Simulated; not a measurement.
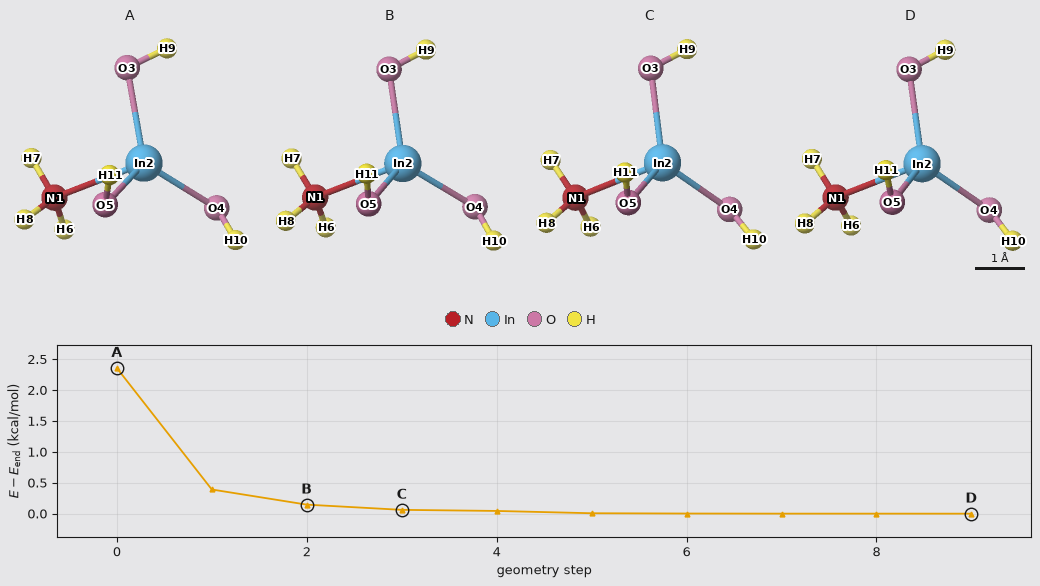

Frames of a relaxation of InNH₆O₃, marked on the history of the run. Style: ball-and-stick. Shown at a tilt.

The start comes from PBE-D4/def2-SVP.

Theory: RKS PBE0-D4/def2-TZVP. Settings: force threshold 0.005 eV/Å; at most 150 steps.

**What happens along the run?**

After 9 geometry steps the energy has fallen by 2.36 kcal/mol. Largest force component: 0.79 eV/Å at the start, 0.00072 eV/Å at the end. The forces were under the threshold at step 6 (counted from 0), but the run went on from there. The largest move after the best rigid fit is that of O5, 0.18 Å. By element the largest moves are O 0.18 Å, H 0.16 Å, In 0.05 Å, N 0.02 Å. Near-neighbour distances that change, for instance: In2–O5 2.048 → 2.001 Å, In2–O3 2.043 → 2.001 Å, N1–In2 2.337 → 2.302 Å, O3–H9 0.976 → 0.959 Å. Bond angles that change, for instance: N1–In2–O5 89.2° → 96.3°, In2–N1–H6 115.0° → 109.9°, N1–In2–O4 100.9° → 96.1°. Cost: 33 s on 4 threads of Intel Xeon 6975P-C, with other jobs on the host. From step 0 to 2: O and H atoms move most (0.07 Å), energy −2.21 kcal/mol. From step 2 to 3: O4 moves most (0.14 Å), energy −0.08 kcal/mol. From step 3 to 9: O5 moves most (0.10 Å), energy −0.06 kcal/mol.

```
step  E − E(0), kcal/mol  largest force component, eV/Å
   0                0.00                         0.7875
   1               -1.97                         0.5253
   2               -2.21                         0.3497
   3               -2.30                         0.0710
   4               -2.31                         0.2099
   5               -2.35                         0.0065
   6               -2.36                         0.0013
   7               -2.36                         0.0212
   8               -2.36                         0.0174
   9               -2.36                         0.0007
```
